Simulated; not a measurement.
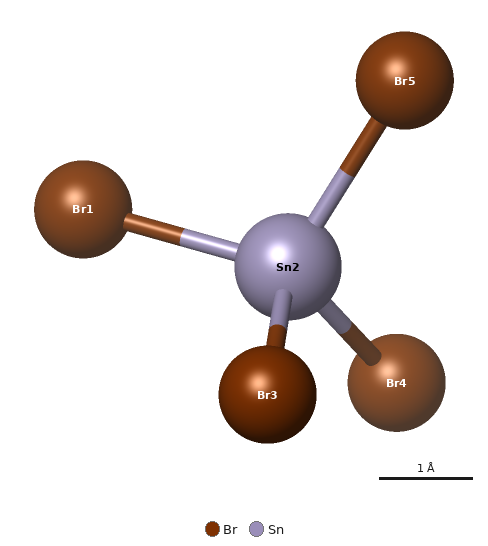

*The structure as given in the input (ball-and-stick view, seen at a tilt; atoms are numbered from 1 in the order of the input). Sticks mark near contacts.*

# Single-point calculation, with input and output: SnBr4

The run: single-point calculation of SnBr4, SMILES [Br][Sn]([Br])([Br])[Br]. Method and program: MP2/def2-TZVP, RHF, core potentials def2-TZVP.

The geometry comes from this level: PBE0-D4/def2-TZVP.

## Input file
```yaml
crystal:
  periodic: [false, false, false]
  atoms:
    - symbol: Br
      position_ang: [-1.112740, 0.012410, 2.177700]
    - symbol: Sn
      position_ang: [-0.000040, 0.000010, 0.000030]
    - symbol: Br
      position_ang: [2.068690, -1.295650, 0.148990]
    - symbol: Br
      position_ang: [-1.477800, -1.012430, -1.664820]
    - symbol: Br
      position_ang: [0.521880, 2.295660, -0.661890]
basis:
  gaussian:
    orbitals: def2-TZVP
correlation:
  method: mp2
  electrons: all
```

Run as:
```bash
dft run molecule.yaml --threads 1 --pin off --max-ram 3480MiB --events-out events.jsonl --progress --plain --runs-dir runs
```

## Log
```
Functional definition: HF
  name "HF"
  exchange = exact_x
  correlation = 0
1778 factors; integrals over basis functions are off by at most 1.0e-3 eV
mean field evaluation 1: about -285805.3298 eV, gradient 2.3e1 eV
mean field evaluation 2: about -285805.5578 eV, gradient 2.4e1 eV
mean field evaluation 4: about -285807.3506 eV, gradient 1.7e0 eV
mean field evaluation 8: about -285807.3831 eV, gradient 1.6e-1 eV
mean field -285807.38319373 eV, -10503.2276051671 hartree, gradient 4.8e-6 eV, S^2 0.000000; 0 other end points of the search recorded, 0 dependent functions left out
reference -285807.38319373 eV, -10503.2276051671 hartree; 81, 81 occupied and 161, 161 virtual orbitals, 1778 factors
second order -47.68801030 eV of doubles, -0.00000000 eV of singles
Total energy: -285855.07120403 eV, -10504.9801072216 hartree
```

## Summary

| quantity | value |
| --- | --- |
| outcome | converged |
| total energy | −10504.980107 hartree |
| SCF energy | −10503.227605 hartree |
| MP2 energy | −10504.980107 hartree |
| correlation energy | −1.752502 hartree |
| basis functions | 242 |
| SCF solution under orbital rotations | stable |
| hardware | 1 thread of Arm Neoverse V1, 24 GiB of memory available, shared host |
| wall time | 42 s |
| peak memory | 0.83 GiB |
